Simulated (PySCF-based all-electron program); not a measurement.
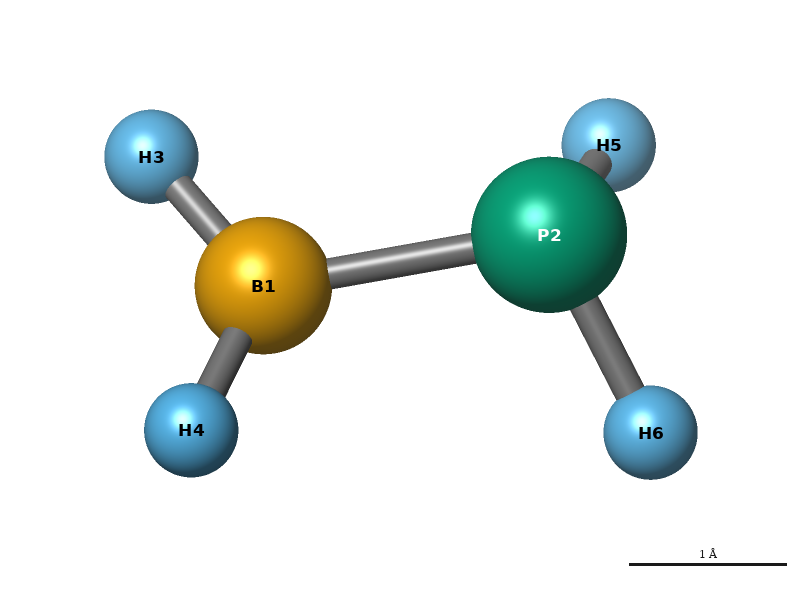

(Drawn from a calculation with PySCF-based all-electron program.)

Numbered structure. Geometry: a fixed input geometry, not necessarily a minimum.

List the bonds and their lengths.

```json
{"bond": "B1–P2", "length (Å)": "1.853", "order": "single"}
{"bond": "B1–H3", "length (Å)": "1.200", "order": "single"}
{"bond": "B1–H4", "length (Å)": "1.200", "order": "single"}
{"bond": "P2–H5", "length (Å)": "1.420", "order": "single"}
{"bond": "P2–H6", "length (Å)": "1.420", "order": "single"}
```
